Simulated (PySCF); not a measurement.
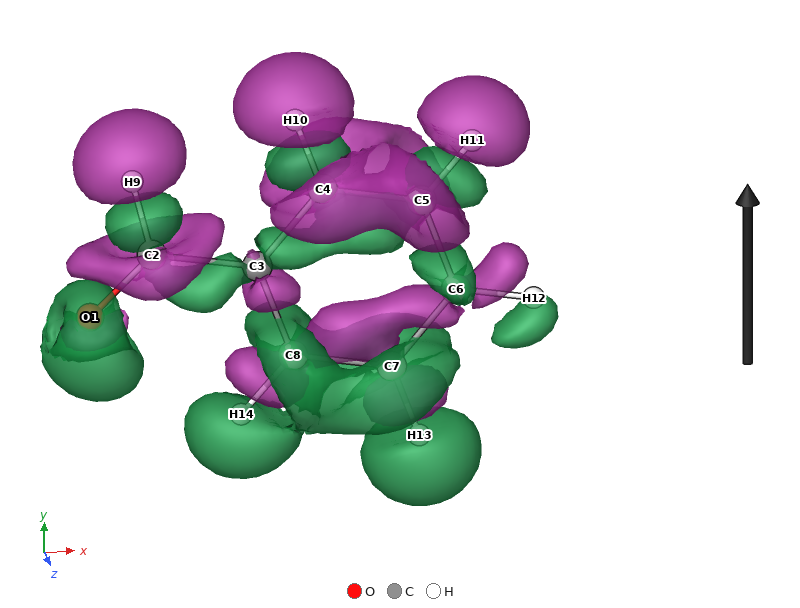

Figure 1: C7H6O, SMILES `O=Cc1ccccc1`. Change of the electron density in a uniform field of 0.41 V/Å along +y (arrow), surfaces at ±0.003 e/Å³ (green: gain, purple: loss).

Computed with PySCF, r2SCAN/6-31+G*, geometry: GFN2-xTB. No frequency check shows the geometry to be a minimum. The basis has diffuse s and p functions alone, which still leaves polarisabilities too small, most of all across bonds.

Input script:

```python
import numpy as np
from pyscf import gto, scf, dft
from pyscf.scf import atom_ks, atom_hf
from scipy.linalg import block_diag

def solve(mol, dm0=None, hcore=None):
    mf = (dft.UKS if mol.spin else dft.RKS)(mol, xc='r2scan')
    mf.grids.level = 3
    mf = mf.density_fit(auxbasis='def2-universal-jkfit')
    mf.conv_tol, mf.max_cycle = 1e-8, 80
    if hcore is not None:
        mf.get_hcore = lambda *args: hcore
    mf.kernel(dm0)
    if not mf.converged:
        mf = mf.newton().run(mf.mo_coeff, mf.mo_occ, max_cycle=30)
    assert mf.converged, 'SCF not converged'
    return mf

mol = gto.M(atom='''
O     -2.83004    -0.39278     0.00000
C     -1.97965     0.46037     0.00000
C     -0.53238     0.21914     0.00000
C      0.36375     1.28746     0.00000
C      1.72467     1.04868     0.00000
C      2.20054    -0.25403     0.00000
C      1.31564    -1.32204     0.00000
C     -0.04521    -1.08886     0.00000
H     -2.25155     1.53574     0.00000
H     -0.01374     2.30021     0.00000
H      2.41927     1.87563     0.00000
H      3.26510    -0.43698     0.00000
H      1.69213    -2.33409     0.00000
H     -0.75506    -1.90258     0.00000
''', basis='6-31+g*', charge=0, spin=0, verbose=4)
field = np.array([-0.0, -0.008, -0.0])  # atomic units
mol.set_common_orig(mol.atom_charges() @ mol.atom_coords() / mol.atom_charges().sum())
mf = solve(mol)
out = dict(dm0=mf.make_rdm1(), d0=mf.dip_moment(unit='AU'), e0=mf.e_tot)
for name, sign in (('p', 1), ('m', -1)):
    h = mf.get_hcore() + sign * np.einsum('x,xij->ij', field, mol.intor('int1e_r'))
    mi = solve(mol, mf.make_rdm1(), h)
    out.update({'dm' + name: mi.make_rdm1(), 'd' + name: mi.dip_moment(unit='AU'), 'e' + name: mi.e_tot})
# spherically averaged free atoms, for the promolecule
atm = atom_ks.get_atm_nrks(mol, xc='r2scan')
pro = block_diag(*[(atm[a[0]][2] * atm[a[0]][3]) @ atm[a[0]][2].T for a in mol._atom])
np.savez('result.npz', pro=pro, **out)
```

Command:

```sh
OMP_NUM_THREADS=1 python input.py
```

The run took 2.9 min on 1 thread of Arm Neoverse V2, on a shared host, peak memory 0.67 GiB.

Partitions, critical points and surface values were worked out afterwards from this run's density.

The field was applied in both directions; the picture shows the one opposite to the script's first.

### How large is the response?

The induced dipole is 1.79 D (along the field); α along this axis, from the fields in both directions, is 88 bohr³ (13.1 Å³).
